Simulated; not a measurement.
**The substitutional impurity K_Ga in GaN (F-43m) at charge 0**

Aim: the structure, spin and electronic states of K_Ga in GaN (F-43m) with charge 0. The model is a cell of 54 host atoms with 1 Ga taken out and 1 K put in.

Calculated with an electronic-structure code; plane-wave PAW DFT, r2SCAN; relaxation of all atoms of a supercell; PAW set soft_1.

In doubt: warnings of the run leave room for a lower electronic state, so energies may not be the lowest and differences between runs may mislead.

### Step 1. The starting structure

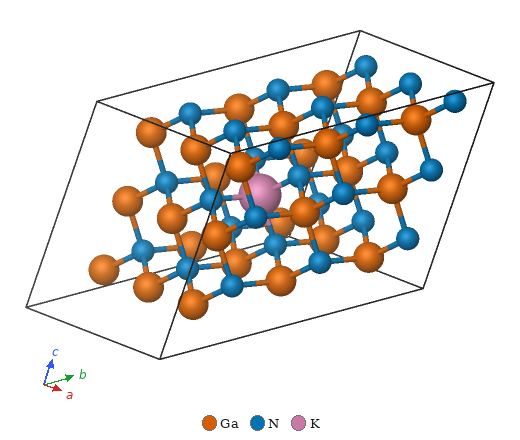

The starting structure, seen slightly off an axis (gallium orange, nitrogen blue, potassium pink).

The cell holds 54 atoms: 26 Ga, 27 N and 1 K. Cell: a = 9.542 Å, b = 9.542 Å, c = 9.542 Å, α = 60.0°, β = 60.0°, γ = 60.0°. It derives from GaN (space group F-43m). Nearest the centre at fractional (0.333, 0.667, 0.667): K35 at 0.00 Å, N30 at 1.95 Å, N18 at 1.95 Å, N34 at 1.95 Å, N36 at 1.95 Å, Ga33 at 3.18 Å, Ga17 at 3.18 Å, Ga29 at 3.18 Å.

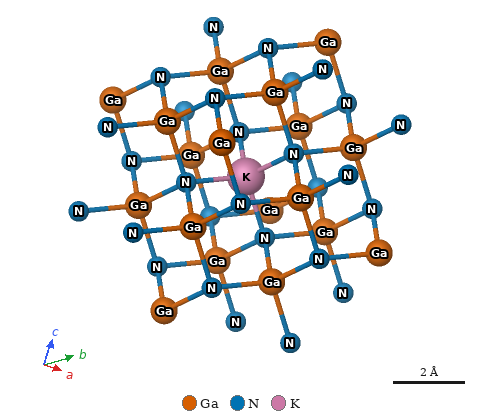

The atoms within 5 Å of the centre.

Structure file:

```xyz
54
Lattice="0.0000 6.7473 6.7473 6.7473 0.0000 6.7473 6.7473 6.7473 0.0000" Properties=species:S:1:pos:R:3 pbc="T T T"
Ga    0.0000    0.0000    0.0000
N     1.1245    1.1245    1.1245
Ga    2.2491    2.2491    0.0000
N     3.3736    3.3736    1.1245
Ga    4.4982    4.4982    0.0000
N     5.6227    5.6227    1.1245
Ga    2.2491    0.0000    2.2491
N     3.3736    1.1245    3.3736
Ga    4.4982    2.2491    2.2491
N     5.6227    3.3736    3.3736
Ga    6.7473    4.4982    2.2491
N     7.8718    5.6227    3.3736
Ga    4.4982    0.0000    4.4982
N     5.6227    1.1245    5.6227
Ga    6.7473    2.2491    4.4982
N     7.8718    3.3736    5.6227
Ga    8.9964    4.4982    4.4982
N    10.1209    5.6227    5.6227
Ga    0.0000    2.2491    2.2491
N     1.1245    3.3736    3.3736
Ga    2.2491    4.4982    2.2491
N     3.3736    5.6227    3.3736
Ga    4.4982    6.7473    2.2491
N     5.6227    7.8718    3.3736
Ga    2.2491    2.2491    4.4982
N     3.3736    3.3736    5.6227
Ga    4.4982    4.4982    4.4982
N     5.6227    5.6227    5.6227
Ga    6.7473    6.7473    4.4982
N     7.8718    7.8718    5.6227
Ga    4.4982    2.2491    6.7473
N     5.6227    3.3736    7.8718
Ga    6.7473    4.4982    6.7473
N     7.8718    5.6227    7.8718
K     8.9964    6.7473    6.7473
N    10.1209    7.8718    7.8718
Ga    0.0000    4.4982    4.4982
N     1.1245    5.6227    5.6227
Ga    2.2491    6.7473    4.4982
N     3.3736    7.8718    5.6227
Ga    4.4982    8.9964    4.4982
N     5.6227   10.1209    5.6227
Ga    2.2491    4.4982    6.7473
N     3.3736    5.6227    7.8718
Ga    4.4982    6.7473    6.7473
N     5.6227    7.8718    7.8718
Ga    6.7473    8.9964    6.7473
N     7.8718   10.1209    7.8718
Ga    4.4982    4.4982    8.9964
N     5.6227    5.6227   10.1209
Ga    6.7473    6.7473    8.9964
N     7.8718    7.8718   10.1209
Ga    8.9964    8.9964    8.9964
N    10.1209   10.1209   10.1209
```

The host's dielectric constants go in as inputs: 6.00 for the electrons alone, 10.56 with the ions, computed on the host (DFPT, PBEsol, on the r2SCAN cell), and a cell off the functional's own equilibrium shifts the ionic part.

The cell's shortest repeat is 9.5 Å.

### Step 2. Relaxation, r2SCAN

Random displacements of about 0.05 Å break the site symmetry at the start, so that the relaxation can reach a distorted minimum if there is one. Forces are taken on a 2×2×2 shifted mesh.

q0.relax/input.yaml

```yaml
crystal:
  lattice:
    - [0.0, 2.24909694, 2.24909694]
    - [2.24909694, 0.0, 2.24909694]
    - [2.24909694, 2.24909694, 0.0]
  atoms:
    - { symbol: Ga, position: [0.0, 0.0, 0.0] }
    - { symbol: "N", position: [0.25, 0.25, 0.25] }
  supercell: [3, 3, 3]
  defects: [{ substitution: { at: 34, symbol: K } }]
basis:
  ecutwfc: 500
  xc_grid: 2
hamiltonian:
  xc: r2scan
  pseudopotentials: { kind: paw, paw: { folder: soft_1 } }
kpoints:
  mp_grid: { grid: [2, 2, 2], shift: [0.5, 0.5, 0.5] }
scf:
  occupations: { method: fixed }
  max_iter: 80
output:
  forces: true
  charged_corrections:
    epsilon: 6.0
    static_epsilon: 10.56
    defect_position: [0.333333, 0.666667, 0.666667]
relax:
  f_tol: 0.02
  max_steps: 60
  random_displacement: { amplitude: 0.05, seed: 5860 }
checkpoint:
  write: "../q0.relax.run"
  compress: false
  write_wavefunctions: false
  write_every: 100000
```

The run is started by

```bash
dft run input.yaml --threads 8 --pin off --max-ram 18841MiB --backend cpu --events-out ev --progress --plain --runs-dir out
```

Numbers of over 12 decimals in the logs are rounded to 6 here.

What it wrote:

```text
[... repeated set-up lines and file paths are left out, and long positions are rounded to six places ...]
Engine: dft, aarch64-unknown-linux-gnu
Pseudopotentials: kind: paw
Pseudopotential: Ga, paw, valence charge 13, recommended cutoff 500 eV (meta_gga), soft_1/Ga.paw
Pseudopotential: N, paw, valence charge 5, recommended cutoff 500 eV (meta_gga), soft_1/N.paw
Pseudopotential: K, paw, valence charge 9, recommended cutoff 500 eV (meta_gga), soft_1/K.paw
Functional definition: r2SCAN
  parameter k0 = 0.174
  parameter k1 = 0.065
  parameter a1 = 4.9479
  exchange = r2scan_x(k0 = k0, k1 = k1, a1 = a1)
  correlation = r2scan_c
Crystal: 54 atoms, lattice volume = 614.353 Å³
Basis set: ecut = 500 eV, 15593 PW (Γ), exchange–correlation on 144×144×144 points (8 copies of the dense FFT grid, shifted against one another)
Bands: 295, of which v1, the nominal top of the filled ones, is band 241 counted from 1 (240 counted from 0)
Symmetry: 1 space group operations
k-points: 4 of 8 (time reversal used)
Non-local potential: Ga, projectors of the file, l = 0: 2, l = 1: 2, l = 2: 3, l = 3: 1
Non-local potential: N, projectors of the file, l = 0: 2, l = 1: 2, l = 2: 1
Non-local potential: K, projectors of the file, l = 0: 3, l = 1: 2, l = 2: 2
PAW form: soft (Blöchl's): semilocal exchange-correlation on the pseudo side does not see the compensation charge
PAW frozen core: Ga, regenerated for the run's functional (the file was generated under x = pbe(κ = 0.804, μ = 0.219515), c = pbe(β = 0.066725))
PAW frozen core: N, regenerated for the run's functional (the file was generated under x = pbe(κ = 0.804, μ = 0.219515), c = pbe(β = 0.066725))
PAW frozen core: K, regenerated for the run's functional (the file was generated under x = pbe(κ = 0.804, μ = 0.219515), c = pbe(β = 0.066725))
PAW one-centre angular grid: Ga, 590 points (default); XC on 160 Gauss nodes
PAW one-centre angular grid: N, 302 points (default); XC on 160 Gauss nodes
PAW one-centre angular grid: K, 302 points (default); XC on 160 Gauss nodes
Initial density: superposition of atomic densities (chi_scale 0.1, normalization cell, long waves kept (reshape's long-wave potential 0.07 eV rms))
Initial wavefunctions: pseudopotential atomic-orbital guess
Functional: x = r2scan, c = r2scan; τ floored in thin density (d = 2e-4 eV/Å³)
SCF iter   1: F=—  HF=-110515.955947 eV  |F-HF|=—  |Δ(HF+E_count)|=         —  Δρ=1.17e-1  dr2=8.67e1  dr2_τ=8.09e0  ethr=3.10e-3  ⟨swp⟩=4.8  Hψ=3346  notcnv=0  defer=206
preconditioner: auto → Resta (q_TF=auto, 2.620 Å⁻¹)  ε∞=4.4  [insulator: Δε(μ)=0.035 eV  Ē_g=17.778 eV  n_scr=168 (ndim 8)  ℏωp=32.9 eV  f_vac=0.000  ε∞_Penn≈4.4]
SCF iter   2: F=—  HF=-110500.174570 eV  |F-HF|=—  |Δ(HF+E_count)|=    1.58e1  Δρ=5.69e-2  dr2=1.34e1  dr2_τ=1.72e0  ethr=3.10e-3  ⟨swp⟩=3.2  Hψ=2278  notcnv=0  defer=208
SCF iter   3: F=—  HF=-110501.645658 eV  |F-HF|=—  |Δ(HF+E_count)|=    1.47e0  Δρ=4.05e-2  dr2=1.15e1  dr2_τ=9.66e-1  ethr=2.78e-3  ⟨swp⟩=2.0  Hψ=2256  notcnv=0  defer=208
SCF iter   4: F=—  HF=-110501.431935 eV  |F-HF|=—  |Δ(HF+E_count)|=   2.14e-1  Δρ=2.86e-2  dr2=6.35e0  dr2_τ=6.60e-1  ethr=2.38e-3  ⟨swp⟩=2.0  Hψ=1620  notcnv=0  defer=208
SCF iter   5: F=—  HF=-110500.751982 eV  |F-HF|=—  |Δ(HF+E_count)|=   6.80e-1  Δρ=1.81e-2  dr2=2.78e0  dr2_τ=9.89e-2  ethr=1.32e-3  ⟨swp⟩=2.0  Hψ=1322  notcnv=0  defer=208
SCF iter   6: F=—  HF=-110500.870930 eV  |F-HF|=—  |Δ(HF+E_count)|=   1.19e-1  Δρ=2.48e-2  dr2=5.49e0  dr2_τ=3.05e-1  ethr=5.76e-4  ⟨swp⟩=2.0  Hψ=1318  notcnv=0  defer=208
SCF iter   7: F=—  HF=-110500.705197 eV  |F-HF|=—  |Δ(HF+E_count)|=   1.66e-1  Δρ=1.89e-2  dr2=2.95e0  dr2_τ=1.14e-1  ethr=5.76e-4  ⟨swp⟩=2.0  Hψ=993  notcnv=0  defer=201
SCF iter   8: F=—  HF=-110500.634378 eV  |F-HF|=—  |Δ(HF+E_count)|=   7.08e-2  Δρ=1.34e-2  dr2=1.52e0  dr2_τ=6.80e-2  ethr=5.76e-4  ⟨swp⟩=2.0  Hψ=989  notcnv=0  defer=198
SCF iter   9: F=—  HF=-110500.661384 eV  |F-HF|=—  |Δ(HF+E_count)|=   2.70e-2  Δρ=1.15e-2  dr2=1.06e0  dr2_τ=4.91e-2  ethr=3.15e-4  ⟨swp⟩=2.0  Hψ=1069  notcnv=0  defer=198
SCF iter  10: F=—  HF=-110500.613483 eV  |F-HF|=—  |Δ(HF+E_count)|=   4.79e-2  Δρ=7.81e-3  dr2=4.90e-1  dr2_τ=9.77e-3  ethr=2.19e-4  ⟨swp⟩=2.0  Hψ=1140  notcnv=0  defer=198
SCF iter  11: F=—  HF=-110500.592281 eV  |F-HF|=—  |Δ(HF+E_count)|=   2.12e-2  Δρ=2.21e-3  dr2=3.52e-2  dr2_τ=2.90e-3  ethr=1.02e-4  ⟨swp⟩=2.0  Hψ=986  notcnv=0  defer=198
SCF iter  12: F=—  HF=-110500.591884 eV  |F-HF|=—  |Δ(HF+E_count)|=   3.97e-4  Δρ=4.89e-4  dr2=1.75e-3  dr2_τ=2.60e-4  ethr=7.30e-6  ⟨swp⟩=2.0  Hψ=1064  notcnv=0  defer=205
SCF iter  13: F=—  HF=-110500.591956 eV  |F-HF|=—  |Δ(HF+E_count)|=   7.17e-5  Δρ=1.11e-3  dr2=9.34e-3  dr2_τ=3.54e-4  ethr=3.62e-7  ⟨swp⟩=2.0  Hψ=1946  notcnv=0  defer=198
SCF iter  14: F=—  HF=-110500.591830 eV  |F-HF|=—  |Δ(HF+E_count)|=   1.26e-4  Δρ=5.01e-4  dr2=2.11e-3  dr2_τ=5.57e-5  ethr=3.62e-7  ⟨swp⟩=1.0  Hψ=982  notcnv=0  defer=198
SCF iter  15: F=—  HF=-110500.591893 eV  |F-HF|=—  |Δ(HF+E_count)|=   6.31e-5  Δρ=9.17e-4  dr2=6.96e-3  dr2_τ=3.33e-4  ethr=3.62e-7  ⟨swp⟩=1.5  Hψ=1034  notcnv=0  defer=198  recentre
SCF iter  16: F=—  HF=-110500.591807 eV  |F-HF|=—  |Δ(HF+E_count)|=   8.56e-5  Δρ=1.07e-4  dr2=9.07e-5  dr2_τ=1.92e-6  ethr=3.62e-7  ⟨swp⟩=1.0  Hψ=982  notcnv=0  defer=198
[...]
relax step   6: F+E_penalty+E_count = -110506.67621305 eV  Δ(F+E_penalty+E_count) = -1.399e-4 eV  max|allowed force component| = 5.313e-2 eV/Å  Δτ_max = 0.0949 Å  (28 SCF iters, accepted)
relax step   7: F+E_penalty+E_count = -110506.67466062 eV  Δ(F+E_penalty+E_count) = +1.552e-3 eV  max|allowed force component| = 1.180e-1 eV/Å  Δτ_max = 0.0521 Å  (31 SCF iters, rejected (line search))
relax step   8: F+E_penalty+E_count = -110506.67856882 eV  Δ(F+E_penalty+E_count) = -2.356e-3 eV  max|allowed force component| = 1.621e-2 eV/Å  Δτ_max = 0.0252 Å  (19 SCF iters, accepted)
relax step   9: F+E_penalty+E_count = -110506.67869158 eV  Δ(F+E_penalty+E_count) = -1.228e-4 eV  max|allowed force component| = 1.810e-2 eV/Å  Δτ_max = 0.0243 Å  (26 SCF iters, accepted)
relax step  10: F+E_penalty+E_count = -110506.67890239 eV  Δ(F+E_penalty+E_count) = -2.108e-4 eV  max|allowed force component| = 4.264e-3 eV/Å  Δτ_max = 0.0105 Å  (19 SCF iters, accepted)
[...]
relax step  11: F+E_penalty+E_count = -110506.67892123 eV  Δ(F+E_penalty+E_count) = -1.884e-5 eV  max|allowed force component| = 3.626e-3 eV/Å  Δτ_max = 0.0021 Å  (11 SCF iters, accepted)
NSCF: frozen V_eff on 4 k-points
the band table was solved once a step of the walk had ended and its energy, with any forces and stress, was formed, with the checks that follow a solve (4596 applications of the Hamiltonian). They found nothing against the state; [...]
iter 1 solved again at ethr=1.61e-11 eV; its pass at ethr=3.10e-3 eV (dr2=7.76e-8 eV) is discarded
SCF iter   1: F=—  HF=-110506.678921 eV  |F-HF|=—  |Δ(HF+E_count)|=         —  Δρ=2.91e-6  dr2=7.61e-8  dr2_τ=3.17e-9  ethr=1.61e-11  ⟨swp⟩=1.0  Hψ=3284  notcnv=0
SCF iter   2: F=—  HF=-110506.678922 eV  |F-HF|=—  |Δ(HF+E_count)|=   4.31e-7  Δρ=9.30e-5  dr2=9.00e-5  dr2_τ=3.16e-6  ethr=1.58e-11  ⟨swp⟩=3.0  Hψ=3028  notcnv=0  recentre
SCF iter   3: F=—  HF=-110506.678921 eV  |F-HF|=—  |Δ(HF+E_count)|=   4.28e-7  Δρ=6.68e-6  dr2=4.47e-7  dr2_τ=1.70e-8  ethr=1.58e-11  ⟨swp⟩=2.0  Hψ=1850  notcnv=0
SCF iter   4: F=—  HF=-110506.678921 eV  |F-HF|=—  |Δ(HF+E_count)|=  9.02e-10  Δρ=3.44e-6  dr2=1.17e-7  dr2_τ=6.50e-9  ethr=1.58e-11  ⟨swp⟩=1.0  Hψ=982  notcnv=0
SCF iter   5: F=—  HF=-110506.678921 eV  |F-HF|=—  |Δ(HF+E_count)|=   4.25e-9  Δρ=6.95e-6  dr2=5.04e-7  dr2_τ=2.47e-8  ethr=1.58e-11  ⟨swp⟩=1.0  Hψ=982  notcnv=0  recentre
SCF iter   6: F=-110506.678921 eV  HF=-110506.678921 eV  |F-HF|=3.52e-9  |Δ(HF+E_count)|=   3.78e-9  Δρ=7.11e-7  dr2=4.37e-9  dr2_τ=1.33e-10  ethr=1.58e-11  ⟨swp⟩=1.0  Hψ=2178  notcnv=0
SCF 12 converged in 6 iterations: F = -110506.678921 eV  dr2 = 4.37e-9
NSCF: frozen V_eff on 4 k-points
the band table was solved once a step of the walk had ended and its energy, with any forces and stress, was formed, with the checks that follow a solve (3498 applications of the Hamiltonian). They found nothing against the state; [...]
SCF converged after 6 iterations
Free energy (F): -110506.678921 eV
Harris-Foulkes:  -110506.678921 eV  (|F-HF|=3.52e-9)
Internal energy: -110506.678921 eV  (E = F + TS)
E sigma→0 (E₀):  -110506.678921 eV
Fermi energy:    9.910929 eV
--- Per-component energies (eV) ---
  E_band       = -424.217203
  E_kinetic    = 6655.294794
  E_local      = -37826.525686  (includes V_loc(G=0)·N_el)
  E_nonlocal   = -1327.504169
  E_hartree    = 23788.982405
  E_xc         = -3210.882270
  E_vxc        = -3918.811579  (∫ρ·V_xc dr)
  E_paw        = -56593.871466  (= ΣΔE_a)
  E_vpaw       = -11799.510933  (= ΣTr[D̂ρ^β])
  E_aug_tail   = 0.000485  (compensation charges beyond the density's cutoff)
  E_vtau       = 214.874668  (kinetic-family band-sum trace: ∫τ·v_τ [+ j·A + Jᵃ·Aᵃ] dr)
  E_ewald      = -41974.198880
  E_core_change = -17.974134  (= ΣΔE_core)
  E_smearing   = -0.000000  (= −TS)
  E_closure    = 0.000000  (closes the sum)
  Σ components = -110506.678921   (vs F -110506.678921, Δ=0.00e0)
--- Forces (eV/Å), atoms counted from 1 ---
  atom   1  Ga    -0.00058600    -0.00031019     0.00016615
  atom   2  N     -0.00039454     0.00062598     0.00027533
  [... 14 atoms left out ...]
  atom  17  Ga     0.00018061    -0.00082277     0.00021416
  atom  18  N     -0.00031522    -0.00058127     0.00146864
  [... 6 atoms left out ...]
  atom  25  Ga     0.00005583    -0.00135636     0.00156544
  [... 3 atoms left out ...]
  atom  29  Ga    -0.00123849    -0.00066180    -0.00024235
  atom  30  N      0.00227394     0.00088830    -0.00062891
  [... 2 atoms left out ...]
  atom  33  Ga    -0.00039796    -0.00028419    -0.00050868
  atom  34  N      0.00191921    -0.00030562     0.00201033
  atom  35  K     -0.00368227    -0.00091604    -0.00121134
  atom  36  N     -0.00279464    -0.00241521     0.00044344
  [... 10 atoms left out ...]
  atom  47  Ga    -0.00089965    -0.00014904     0.00098854
  [... 7 atoms left out ...]
  max |Σ_I F_I| component: 4.15e-3 eV/Å
--- Band table (eV) ---
  k-point 0: bands = ["-19.5408", "-7.2999", "-6.8424", "-6.6560", [... 287 left out ...] "18.7148", "18.8629", "18.8657", "18.8927"]
  k-point 1: bands = ["-19.5408", "-7.1336", "-6.9661", "-6.8075", [... 287 left out ...] "18.6230", "18.6458", "18.6840", "18.7522"]
  [... further k-points left out ...]
--- Relaxed structure (11 steps of the walk, 10 accepted, 0 SCFs on fresh bases) ---
  F+E_penalty+E_count = -110506.67892123 eV   max|allowed force component| = 3.626e-3 eV/Å
  atoms:
    - { symbol: Ga, position: [0.000257, -0.000490, 0.000507] }
    - { symbol: N, position: [0.083845, 0.083339, 0.083388] }
    [... 14 atoms left out ...]
    - { symbol: Ga, position: [-0.002691, 0.666802, 0.666831] }
    - { symbol: N, position: [0.037731, 0.765950, 0.764668] }
    [... 6 atoms left out ...]
    - { symbol: Ga, position: [0.332904, 0.331459, 0.003994] }
    [... 3 atoms left out ...]
    - { symbol: Ga, position: [0.334034, 0.329835, 0.668387] }
    - { symbol: N, position: [0.432906, 0.370218, 0.767586] }
    [... 2 atoms left out ...]
    - { symbol: Ga, position: [0.331954, 0.666395, 0.328639] }
    - { symbol: N, position: [0.433481, 0.769984, 0.359451] }
    - { symbol: K, position: [0.338753, 0.670795, 0.656160] }
    - { symbol: N, position: [0.432825, 0.763535, 0.769066] }
    [... 10 atoms left out ...]
    - { symbol: Ga, position: [0.670376, 0.330074, 0.667636] }
    [... 7 atoms left out ...]
```

It took 7.7 min on 8 threads of Arm Neoverse V2, shared host; peak memory 4.8 GiB.

The steps of the relaxation:

| step | energy less that of the first step (eV) | largest force component (eV/Å) |
| --- | --- | --- |
| 1 | 0.0000 | 5.0459 |
| 2 | -4.2254 | 2.5396 |
| 3 | -5.9635 | 0.5295 |
| 4 | -6.0357 | 0.5026 |
| 5 | -6.0843 | 0.1137 |
| 6 | -6.0844 | 0.0531 |
| 7 | -6.0829 | 0.1180 |
| 8 | -6.0868 | 0.0162 |
| 9 | -6.0869 | 0.0181 |
| 10 | -6.0871 | 0.0043 |
| 11 | -6.0871 | 0.0036 |

Relaxation step 7 was tried and not accepted.

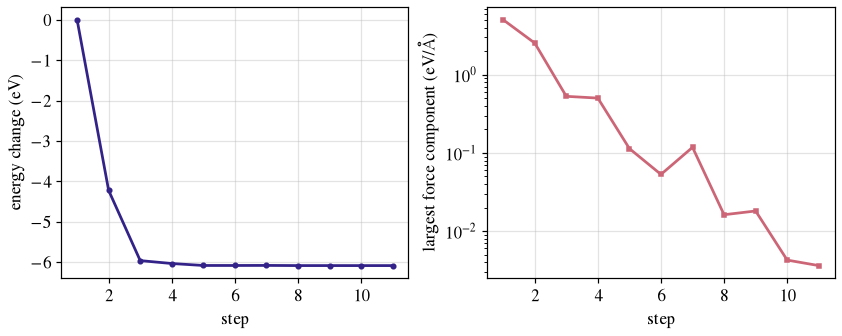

Energy and largest force along the relaxation.

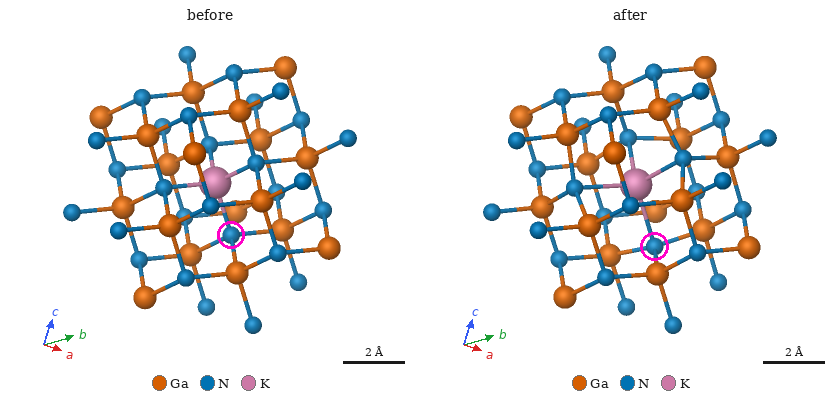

Before and after: the atoms that start within 5 Å of the centre. N34, which moves most, is ringed if it is among them.

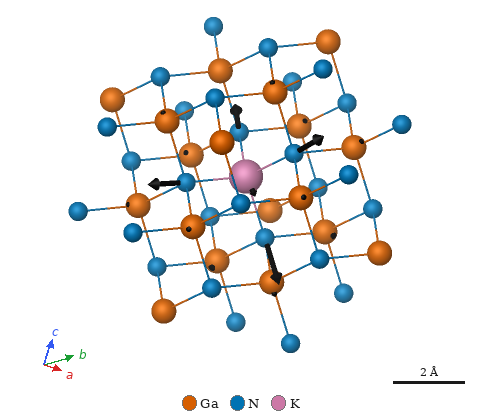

Displacements in the relaxation from the typed sites near the centre, exaggerated, the mean shift taken out; the longest in the cell stands for 0.45 Å.

The atoms that moved most (Å, from the sites as typed, ahead of the random displacement, the mean shift of all atoms taken out):

| atom | dx | dy | dz | length |
| --- | --- | --- | --- | --- |
| N34 | -0.252 | -0.274 | 0.246 | 0.446 |
| N36 | 0.219 | 0.236 | 0.198 | 0.378 |
| N30 | -0.196 | 0.227 | -0.206 | 0.364 |
| N18 | 0.205 | -0.210 | -0.203 | 0.357 |
| K35 | -0.044 | -0.036 | 0.062 | 0.084 |
| Ga33 | -0.035 | -0.043 | -0.014 | 0.056 |
| Ga21 | 0.009 | -0.042 | 0.034 | 0.055 |
| Ga51 | -0.036 | -0.010 | 0.033 | 0.050 |

The largest force component ends at 0.0036 eV/Å, within the tolerance of 0.02 eV/Å. The energy fell by 6.09 eV, counted from the randomly displaced start.

Neighbours of K35 at the end:

| atom | distance (Å) |
| --- | --- |
| N34 | 2.312 |
| N36 | 2.338 |
| N30 | 2.344 |
| N18 | 2.346 |
| Ga51 | 3.154 |
| Ga21 | 3.166 |
| Ga33 | 3.180 |
| Ga53 | 3.196 |
| Ga23 | 3.199 |
| Ga47 | 3.209 |
| Ga5 | 3.217 |
| Ga29 | 3.219 |
| Ga17 | 3.227 |

### Step 3. Outcome

```json
{"charge": "0", "total moment": "none, the run has no spin polarisation", "energy over the lowest state of this charge, uncorrected": "0.55 eV", "energy gained in the first finished relaxation of this state as set up": "6.09 eV, from the randomly displaced start", "largest displacement from the ideal sites": "0.45 Å", "neighbours of K35": "N 2.31, N 2.34, N 2.34, N 2.35, Ga 3.15, Ga 3.17, Ga 3.18, Ga 3.20, Ga 3.20, Ga 3.21, Ga 3.22, Ga 3.22 Å", "move of K35 off its site": "0.08 Å"}
```

At charge 0 the cell relaxes by 6.09 eV from its start (a figure that depends in part on that start) in its first finished relaxation; after the last one (r2SCAN) atoms stand up to 0.45 Å from the ideal sites. Another run of this charge, with another spin or start, lies 0.55 eV lower under r2SCAN at a 2×2×2 shifted mesh, so this is not the ground state. The energy fell by 6.087 eV from the randomly displaced start; against the sites as typed, N34 ends farthest off, by 0.45 Å, once the mean shift is taken out. The character of the states at the filling edge was not obtained, because no run with that analysis finished for this charge. Keep in mind: r2SCAN makes the gap too small and tends to spread out bound carriers.

[Logs are printed without paths, hosts, clocks, repeated set-up lines and the standing remarks that a program may print on its own settings, such as how far it seeks lower states.]

[Hosts, paths, dates, database ids (printed as entryN), source tags and the programs' standing remarks are cut or masked in the printed files.]

[A defect's name tells the site on which it was built; relaxed atoms can leave that site.]

[For some hosts the program warned that the k-mesh of the response run may be too coarse for force constants and the static dielectric constant; such warnings are not shown here.]
